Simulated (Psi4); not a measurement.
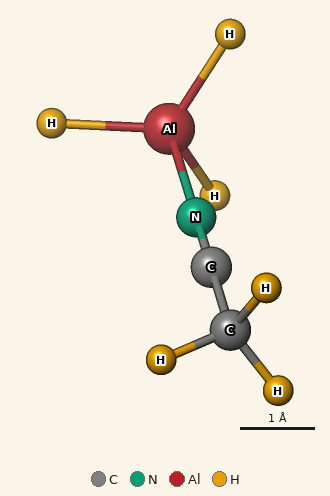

The structure as given in the input (ball-and-stick view, seen at an oblique angle). Sticks mark near contacts. Bond lengths as drawn: Al–H 1.60 Å, Al–N 2.02 Å, C–C 1.44 Å, C–H 1.09 Å and C–N 1.14 Å.

**Single-point calculation, with input and output: C$_{2}$H$_{6}$AlN**

The run: single-point calculation of C$_{2}$H$_{6}$AlN. Method and program: TPSSh/6-31G*, RKS (Psi4 1.11).

The run did not end well. The geometry comes from this level: PBE0-D4/def2-TZVP.

**Input (c2h6aln.inp)**
```
memory 1600 MB

molecule {
  0 1
  C     -0.999500     1.544300    -1.216600
  C     -0.344500     0.533500    -0.424400
  N      0.175300    -0.267700     0.204000
  Al     1.099600    -1.682300     1.317900
  H     -1.498900     2.258500    -0.560000
  H     -1.738400     1.077100    -1.869700
  H     -0.261100     2.069000    -1.825000
  H      0.538100    -2.991100     0.588600
  H      0.491000    -1.317100     2.752000
  H      2.621300    -1.275300     1.036200
  units angstrom
  symmetry c1
  no_reorient
  no_com
}

set basis 6-31G*
set puream true
set e_convergence 1e-09
set d_convergence 1e-08
set scf_type pk
set dft_radial_points 99
set dft_spherical_points 590

energy_value = energy('tpssh')
```

Launch command:
```bash
psi4 -n 1 c2h6aln.inp c2h6aln.out
```

**Log**
```
Psi4 1.11 release

   => Loading Basis Set <=

    Name: 6-31G*
    Role: ORBITAL
    Keyword: BASIS

         ---------------------------------------------------------
                                   SCF
                              RKS Reference
                        1 Threads,   1525 MiB Core
         ---------------------------------------------------------

  ==> Geometry <==

    Molecular point group: c1
    Full point group: C1

    Geometry (in Angstrom), charge = 0, multiplicity = 1:

       Center              X                  Y                   Z               Mass
    ------------   -----------------  -----------------  -----------------  -----------------
         C           -0.999500000000     1.544300000000    -1.216600000000    12.000000000000
         C           -0.344500000000     0.533500000000    -0.424400000000    12.000000000000
         N            0.175300000000    -0.267700000000     0.204000000000    14.003074004430
         AL           1.099600000000    -1.682300000000     1.317900000000    26.981538530000
         H           -1.498900000000     2.258500000000    -0.560000000000     1.007825032230
         H           -1.738400000000     1.077100000000    -1.869700000000     1.007825032230
         H           -0.261100000000     2.069000000000    -1.825000000000     1.007825032230
         H            0.538100000000    -2.991100000000     0.588600000000     1.007825032230
         H            0.491000000000    -1.317100000000     2.752000000000     1.007825032230
         H            2.621300000000    -1.275300000000     1.036200000000     1.007825032230

  Running in c1 symmetry.

  Rotational constants: A =      1.56986  B =      0.06244  C =      0.06244 [cm^-1]
  Rotational constants: A =  47063.09374  B =   1871.84123  C =   1871.82761 [MHz]
  Nuclear repulsion =  131.584283528494694

  Charge       = 0
  Multiplicity = 1
  Electrons    = 38
  Nalpha       = 19
  Nbeta        = 19

  ==> Algorithm <==

  SCF Algorithm Type is PK.
  DIIS enabled.
  MOM disabled.
  Fractional occupation disabled.
  Guess Type is SAD.
  Energy threshold   = 1.00e-09
  Density threshold  = 1.00e-08
  Integral threshold = 1.00e-12

  ==> Primary Basis <==

  Basis Set: 6-31G*
    Blend: 6-31G*
    Number of shells: 38
    Number of basis functions: 72
    Number of Cartesian functions: 76
    Spherical Harmonics?: true
    Max angular momentum: 2

  ==> DFT Potential <==

   => LibXC <=

    Version 7.1.2

   => Composite Functional: TPSSH <=

    TPSSh Hyb-GGA Exchange-Correlation Functional

    Deriv               =              1
    GGA                 =           TRUE
    Meta                =           TRUE

    Exchange Hybrid     =           TRUE
    MP2 Hybrid          =          FALSE

   => Exchange Functionals <=

    0.9000   Tao, Perdew, Staroverov & Scuseria

   => Exact (HF) Exchange <=

    0.1000               HF

   => Correlation Functionals <=

    1.0000   Tao, Perdew, Staroverov & Scuseria

   => LibXC Density Thresholds  <==

    XC_HYB_MGGA_XC_TPSSH:  1.00E-15

   => Molecular Quadrature <=

    Radial Scheme          =       TREUTLER
    Pruning Scheme         =           NONE
    Nuclear Scheme         =       TREUTLER

    Blocking Scheme        =         OCTREE
    BS radius alpha        =              1
    Pruning alpha          =              1
    Radial Points          =             99
    Spherical Points       =            590
    Total Points           =         556597
    Total Blocks           =           3955
    Max Points             =            256
    Max Functions          =             71
    Weights Tolerance      =       1.00E-15

  ==> Integral Setup <==

  Using in-core PK algorithm.
   Calculation information:
      Number of atoms:                  10
      Number of AO shells:              38
      Number of primitives:             96
      Number of atomic orbitals:        76
      Number of basis functions:        72

      Integral cutoff                 1.00e-12
      Number of threads:                 1

  Performing in-core PK
  Using 6909012 doubles for integral storage.
  We computed 234588 shell quartets total.
  Whereas there are 274911 unique shell quartets.

  ==> DiskJK: Disk-Based J/K Matrices <==

    J tasked:                  Yes
    K tasked:                  Yes
    wK tasked:                  No
    Memory [MiB]:              205
    Schwarz Cutoff:          1E-12

  Cached 33.4% of DFT collocation blocks in 0.754 [GiB].

  Minimum eigenvalue in the overlap matrix is 1.3850445596E-03.
  Reciprocal condition number of the overlap matrix is 2.9843172623E-04.
    Using symmetric orthogonalization.

  ==> Pre-Iterations <==

  SCF Guess: Superposition of Atomic Densities via on-the-fly atomic UHF (no occupation information).

   -------------------------
    Irrep   Nso     Nmo
   -------------------------
     A         72      72
   -------------------------
    Total      72      72
   -------------------------

  ==> Iterations <==

                        Total Energy        Delta E     RMS |[F,P]|

   @RKS iter SAD:  -376.18481345694840   -3.76185e+02   0.00000e+00
   @RKS iter   1:  -376.75918985858095   -5.74376e-01   9.35166e-03 DIIS/ADIIS
   @RKS iter   2:  -376.32181744279649    4.37372e-01   1.58552e-02 DIIS/ADIIS
   @RKS iter   3:  -376.94173128229318   -6.19914e-01   4.47651e-03 DIIS/ADIIS
   @RKS iter   4:  -376.99155299750788   -4.98217e-02   7.53655e-04 DIIS/ADIIS
   @RKS iter   5:  -376.99307687507792   -1.52388e-03   1.18490e-04 DIIS/ADIIS
   @RKS iter   6:  -376.99311572947983   -3.88544e-05   3.57662e-05 DIIS
   @RKS iter   7:  -376.99311971432718   -3.98485e-06   6.51088e-06 DIIS
   @RKS iter   8:  -376.99311983527451   -1.20947e-07   1.05751e-06 DIIS
```

**What the run reported**

- outcome: stopped at the time limit
- hardware: 1 thread of Intel Xeon @ 2.50GHz (Skylake/Cascade Lake), 32 GiB of memory available, shared host
- wall time: 50 s
- peak memory: 1.1 GiB

**Diagnosis**

The run was cut off by its time limit, so the output is incomplete.
